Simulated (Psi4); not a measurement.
# A Psi4 job on C2H4O+ (SMILES CC=[O+])

Aim: the energy of C2H4O+.

The results are computed with Psi4 1.11.

**1. Starting point**

C2H4O+: 7 atoms, total charge +1, spin state doublet. SMILES: `CC=[O+]`. The coordinates come from a GFN2-xTB relaxation.

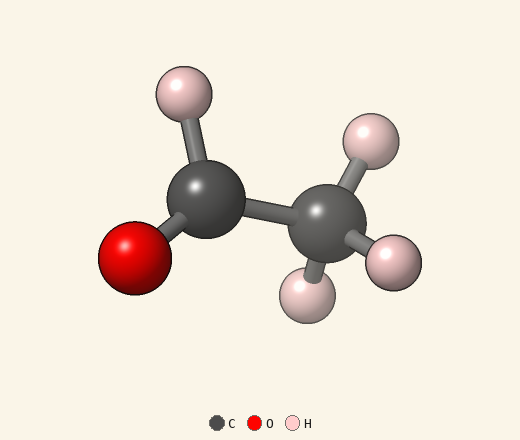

The structure, seen from a chosen angle (carbon dark grey, oxygen red, hydrogen pink).

**2. The input as written**

calc.inp

```
memory 1600 MB

molecule mol {
  1 2
  C
  C 1 1.47569
  O 2 1.16601 1 136.48251
  H 1 1.099812 2 106.82249 3 61.71752
  H 1 1.099741 4 109.30904 2 115.4916
  H 1 1.090615 5 108.92153 4 -118.54952
  H 2 1.147092 3 118.28212 1 179.81346
  symmetry c1
}

set globals {
  basis 6-31G*
  reference rohf
  scf_type pk
  restricted_docc [7]
  mcscf_type conv
  mcscf_algorithm ts
  mcscf_maxiter 40
  ras1 [3]
  ras2 [3]
  ras3 [2]
  ex_level 2
  num_roots 3
  avg_states [0, 1, 2]
  nat_orbs true
  mcscf_r_convergence 0.0001
  mcscf_e_convergence 1e-07
  maxiter 2
}

E = energy("rasscf")
```

Run with:

```bash
$ psi4 -n 1 calc.inp calc.out
```

calc.out:

```text
Psi4 1.11 release

   => Loading Basis Set <=

    Name: 6-31G*
    Role: ORBITAL
    Keyword: BASIS

         ---------------------------------------------------------
                                   SCF
                             ROHF Reference
                        1 Threads,   1525 MiB Core
         ---------------------------------------------------------

  ==> Geometry <==

    Molecular point group: c1
    Full point group: C1

    Geometry (in Angstrom), charge = 1, multiplicity = 2:

       Center              X                  Y                   Z               Mass
    ------------   -----------------  -----------------  -----------------  -----------------
         C            0.000360007276     0.269067027423    -1.260622575766    12.000000000000
         C            0.000360007276     0.269067027423     0.215067424234    12.000000000000
         O            0.000360007276    -0.533819439370     1.060616146391    15.994914619570
         H           -0.926712116172    -0.229744271112    -1.578916467827     1.007825032230
         H            0.864622106425    -0.329755277285    -1.582947161300     1.007825032230
         H            0.050732139586     1.248291462378    -1.738140358156     1.007825032230
         H           -0.002928796488     1.375839971809     0.516502143216     1.007825032230

  Running in c1 symmetry.

  Rotational constants: A =      2.29317  B =      0.32545  C =      0.30154 [cm^-1]
  Rotational constants: A =  68747.49373  B =   9756.80680  C =   9039.83241 [MHz]
  Nuclear repulsion =   70.437636923749736

  Charge       = 1
  Multiplicity = 2
  Electrons    = 23
  Nalpha       = 12
  Nbeta        = 11

  ==> Algorithm <==

  SCF Algorithm Type is PK.
  DIIS enabled.
  MOM disabled.
  Fractional occupation disabled.
  Guess Type is SAD.
  Energy threshold   = 1.00e-08
  Density threshold  = 1.00e-08
  Integral threshold = 1.00e-12

  ==> Primary Basis <==

  Basis Set: 6-31G*
    Blend: 6-31G*
    Number of shells: 26
    Number of basis functions: 53
    Number of Cartesian functions: 53
    Spherical Harmonics?: false
    Max angular momentum: 2

  ==> Integral Setup <==

  Using in-core PK algorithm.
   Calculation information:
      Number of atoms:                   7
      Number of AO shells:              26
      Number of primitives:             61
      Number of atomic orbitals:        53
      Number of basis functions:        53

      Integral cutoff                 1.00e-12
      Number of threads:                 1

  Performing in-core PK
  Using 2049192 doubles for integral storage.
  We computed 61192 shell quartets total.
  Whereas there are 61776 unique shell quartets.

  ==> DiskJK: Disk-Based J/K Matrices <==

    J tasked:                  Yes
    K tasked:                  Yes
    wK tasked:                  No
    Memory [MiB]:             1144
    Schwarz Cutoff:          1E-12

  Minimum eigenvalue in the overlap matrix is 5.6915918215E-03.
  Reciprocal condition number of the overlap matrix is 8.7708308419E-04.
    Using symmetric orthogonalization.

  ==> Pre-Iterations <==

  SCF Guess: Superposition of Atomic Densities via on-the-fly atomic UHF (no occupation information).

   -------------------------
    Irrep   Nso     Nmo
   -------------------------
     A         53      53
   -------------------------
    Total      53      53
   -------------------------

  ==> Iterations <==

                        Total Energy        Delta E     RMS |[F,P]|

   @ROHF iter SAD:  -152.20257088646918   -1.52203e+02   0.00000e+00
   @ROHF iter   1:  -152.44741301974943   -2.44842e-01   5.58086e-03 DIIS
   @ROHF iter   2:  -152.49752860518356   -5.01156e-02   5.33156e-03 DIIS

PsiException: Could not converge SCF iterations in 2 iterations.

  Failed to converge.

psi4.driver.p4util.exceptions.SCFConvergenceError: Could not converge SCF iterations in 2 iterations.

Printing out the relevant lines from the Psithon --> Python processed input file:
    core.set_global_option("AVG_STATES", [0, 1, 2])
    core.set_global_option("NAT_ORBS", "true")
    core.set_global_option("MCSCF_R_CONVERGENCE", 0.0001)
    core.set_global_option("MCSCF_E_CONVERGENCE", 1e-07)
    core.set_global_option("MAXITER", 2)
--> E = energy("rasscf")

!-----------------------------------------------------!
!                                                     !
!  Could not converge SCF iterations in 2 iterations. !
!                                                     !
!-----------------------------------------------------!

    Psi4 run time: 0:00:00.88
```

It took 1.9 s on 1 thread of Intel Xeon Platinum 8488C (Sapphire Rapids), shared host; peak memory 0.17 GiB.

**3. What went wrong**

The run stopped without converging.

The telling line is `Could not converge SCF iterations in 2 iterations.`. The fault: the iteration cap is too low for convergence. To mend it: SCF iteration cap at its default in place of 2.
